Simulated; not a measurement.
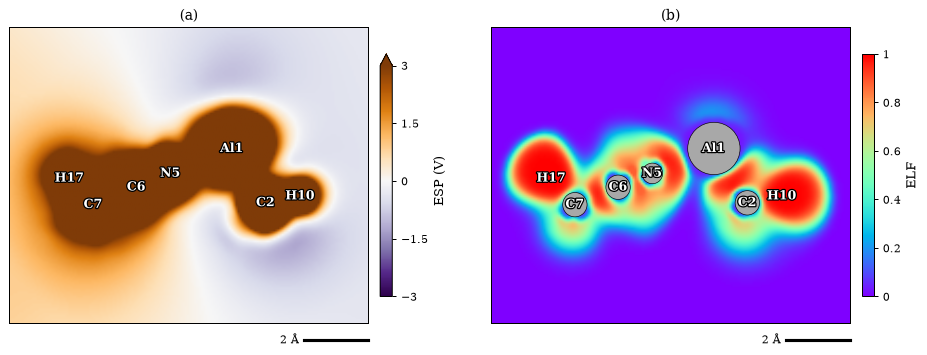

Figure. C5H12AlN. (a) electrostatic potential; (b) electron localisation function on the plane of atoms C6, C7 and H17. Grey discs cover the atomic cores in the ELF map.

The reactant side of a reaction path; geometry: PBE0-D4/def2-TZVP.

The calculation used RKS PBE0-D4/def2-TZVPP.

Input file:

```
crystal:
  periodic: [false, false, false]
  atoms:
    - {symbol: Al, position_ang: [-0.984722, -0.292652, -0.293064]}
    - {symbol: C, position_ang: [-0.644468, -2.188444, -0.742648]}
    - {symbol: C, position_ang: [-1.261831, 0.962428, -1.796370]}
    - {symbol: C, position_ang: [-1.948068, 0.082802, 1.393057]}
    - {symbol: N, position_ang: [0.911039, 0.268228, 0.269813]}
    - {symbol: C, position_ang: [1.965025, 0.581824, 0.583701]}
    - {symbol: C, position_ang: [3.294537, 0.977455, 0.979715]}
    - {symbol: H, position_ang: [-0.276744, -2.764249, 0.113642]}
    - {symbol: H, position_ang: [0.081927, -2.304194, -1.554407]}
    - {symbol: H, position_ang: [-1.566558, -2.678466, -1.076063]}
    - {symbol: H, position_ang: [-1.213910, 2.010913, -1.482697]}
    - {symbol: H, position_ang: [-0.529753, 0.824622, -2.599524]}
    - {symbol: H, position_ang: [-2.250621, 0.815531, -2.246071]}
    - {symbol: H, position_ang: [-1.894493, 1.138240, 1.681490]}
    - {symbol: H, position_ang: [-3.012225, -0.160431, 1.293453]}
    - {symbol: H, position_ang: [-1.569783, -0.508565, 2.233996]}
    - {symbol: H, position_ang: [3.285761, 2.017288, 1.310036]}
    - {symbol: H, position_ang: [3.638549, 0.343104, 1.798063]}
    - {symbol: H, position_ang: [3.976138, 0.874565, 0.133979]}
basis:
  gaussian: {orbitals: def2-TZVPP}
hamiltonian: {xc: pbe0, dispersion: d4}
output: {orbitals: {seedname: orbitals}}
```

Run with:

```sh
dft run in.yaml --threads 4 --pin off --events-out ev --progress --plain --max-ram 66560MiB --backend cuda --devices 0, --max-vram 37GiB
```

**What do the fields say about this system?**

The section cuts through Al, C, N and H sites. C–N (1.14 Å): the ELF peaks at about 0.85 between the atoms: a multiple bond. C–C (1.44 Å): the ELF peaks at about 0.95 between the atoms: a covalent bond. C–Al (1.98 Å): the ELF peaks at about 0.95 between the atoms (a shared but strongly polarised pair). Al–N (2.06 Å): the ELF peaks at about 0.95 in the valence shell of N, 0.7 Å from its nucleus, and is about 0.65 at the midpoint. C–H (1.10 Å): the ELF climbs to about 1 towards the hydrogen, as it does in any bond to H (an ordinary covalent bond to hydrogen). Outside the dense part of the molecule the potential is most negative (−1.2 V) near C2.

The PBE0-D4/def2-TZVPP run behind this (19 atoms in its input) took 6.5 s (wall time) on one NVIDIA H100 GPU, with 4 threads of AMD EPYC 7R13. The host and GPU were shared, so the time is rough. The program was a development build.
